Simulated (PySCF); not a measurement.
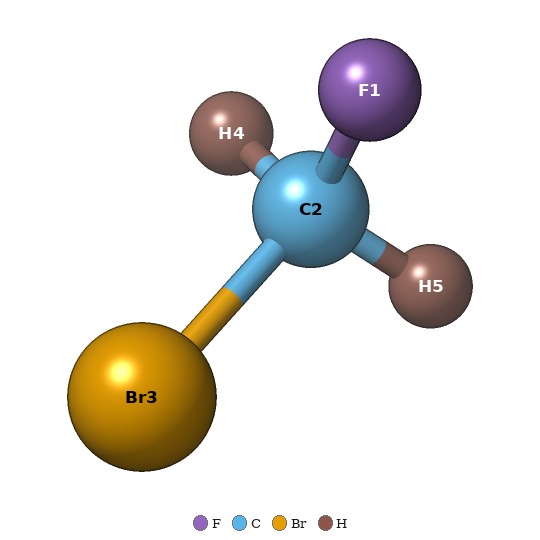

Computed geometry: PBE0-D3(BJ)/def2-SVP optimisation. No frequency run is at hand to confirm it as a minimum. Properties computed with delta-SCF UKS SCAN, pcX-2 on the ionised atom, pcseg-1 elsewhere, spin-free X2C (PySCF 2.14.0).

Give the core-electron binding energies (to vacuum) of F1 1s, C2 1s.

```csv
atom,level,binding energy (eV)
F1,1s,693.6
C2,1s,294.7
```

Timing: the PySCF run behind this (5 atoms in its input) needed 5.8 s of wall time on one thread of Arm Neoverse N1, with a peak memory of 0.33 GiB. The host was shared, so the time is rough.
